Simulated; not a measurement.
**BrGaH4O2: density, localisation and related maps**

Input

```
crystal:
  periodic: [false, false, false]
  atoms:
    - {symbol: Ga, position_ang: [-0.413007, 0.021922, 0.091752]}
    - {symbol: Br, position_ang: [2.134616, -0.782251, -0.301805]}
    - {symbol: O, position_ang: [-1.480900, -0.776290, -1.070879]}
    - {symbol: O, position_ang: [-0.786077, -0.034572, 1.819923]}
    - {symbol: H, position_ang: [1.345080, 0.646019, -0.486190]}
    - {symbol: H, position_ang: [0.448828, 1.360840, -0.460119]}
    - {symbol: H, position_ang: [-1.148481, -0.772220, -1.970896]}
    - {symbol: H, position_ang: [-0.099960, 0.336453, 2.378013]}
basis:
  gaussian: {orbitals: def2-TZVPP}
hamiltonian: {xc: pbe0, dispersion: d4}
output: {orbitals: {seedname: orbitals}}
```

Command:

```sh
dft run in.yaml --threads 8 --pin off --events-out ev --progress --plain --max-ram 19148MiB
```

A transition-state structure; geometry: PBE0-D4/def2-TZVP.

The calculation used RKS PBE0-D4/def2-TZVPP.

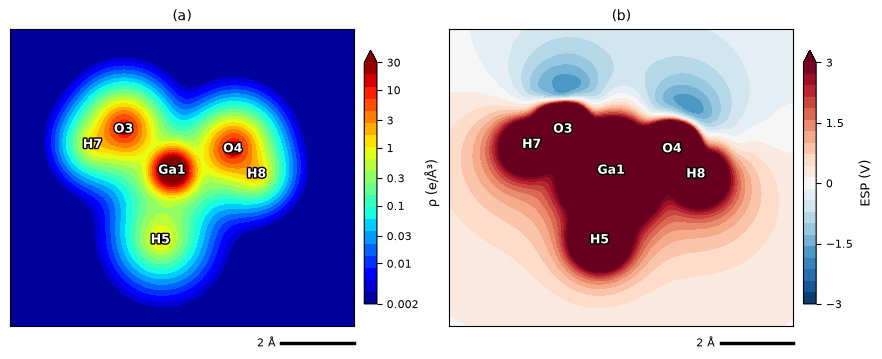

Figure 1. (a) electron density; (b) molecular electrostatic potential on the plane of atoms Ga1, O4 and H8.

What does the map show?

- Atoms in the plane: Ga, O and H.
- Ga1···H5 (1.95 Å): the density falls to about 0.37 e/Å³ on the way.
- Ga–O (1.77 Å): ρ is about 0.96 e/Å³ halfway.
- O–H (0.96 Å): ρ at the midpoint is about 3.8 e/Å³.
- In this plane, outside the dense part of the molecule, the potential is most negative (−1.8 V) near O3 and O4.

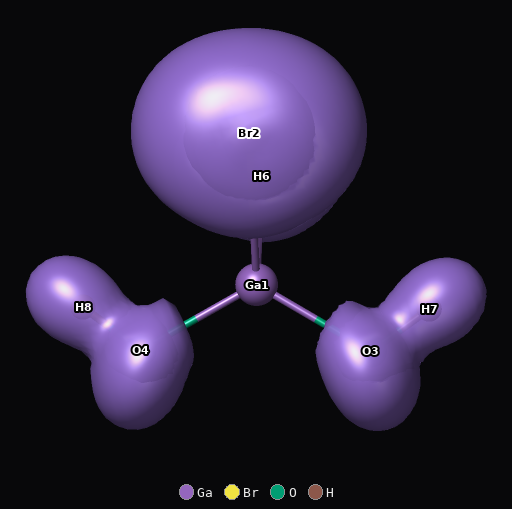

Figure 2. Isosurface of the electron localisation function at 0.75 (purple), seen at a tilt. Only the valence region is drawn (cores and ρ < 0.01 e/Å³ removed).

Identify the bonds, lone pairs and shells in this picture.

The surface consists of one joined region spread over several atoms (Br, H), in which their bonds and any lone pairs are merged and two joined regions spread over several atoms (H, O), in which their bonds and any lone pairs are merged.


Ga1···H5 (1.95 Å): the ELF climbs to about 0.95 towards the hydrogen. Ga–O (1.77 Å): the ELF peaks at about 0.85 in the valence shell of O, 0.6 Å from its nucleus, and is about 0.20 at the midpoint.

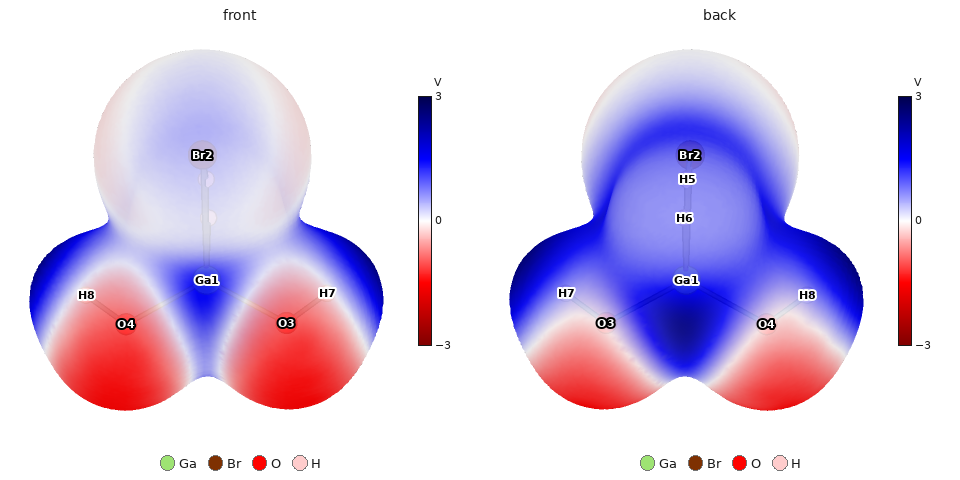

Figure 3. The electrostatic potential painted on the density surface at 0.002 e/bohr³, seen from the front and from behind; red is negative and blue positive.

Describe the electrostatic potential map.

The most negative region (about −1.5 V, or −35 kcal/mol for a unit charge) lies over O3 and O4, the most positive (about +2.5 V, or +58 kcal/mol for a unit charge) over Ga1, H7 and H8.

The PBE0-D4/def2-TZVPP run behind this (8 atoms in its input) took 0.8 s on 8 threads of AMD EPYC 9R45. The host was shared, so the time is rough. The program was a development build.
